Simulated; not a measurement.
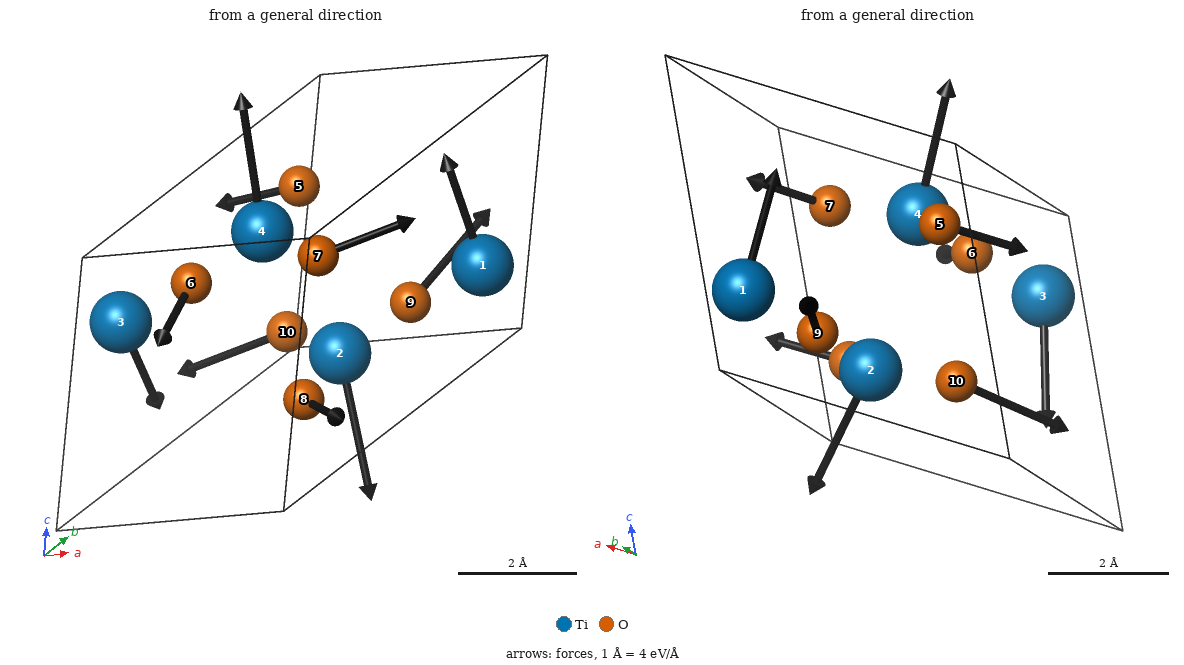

Spheres-only representation of a periodic structure, projected from two general directions. The frame is the cell (the run's own, in a reduced setting); atoms at its boundary are shown with their periodic copies. The arrows are the computed forces on the atoms.

System: Ti2O3. All computed values are from the program, DFT, PAW plane waves, r2SCAN. Settings: a 500 eV plane-wave basis, k-points about 0.37 Å⁻¹ apart, Methfessel-Paxton smearing of 0.018 eV, collinear spins.

**Would an optimiser stop at this geometry?**

No. The atoms still feel forces of up to about 8.3 eV/Å, far above a usual threshold of 0.01 to 0.03 eV/Å.

The structure is a known structure type with the cell strained and the atoms shaken on purpose; no relaxation was done. It was run through an electronic-structure code as a DFT input.

The run behind this (10 atoms in its input) took 2.9 min of wall time on 2 threads (processor not recorded). The program was a development build.
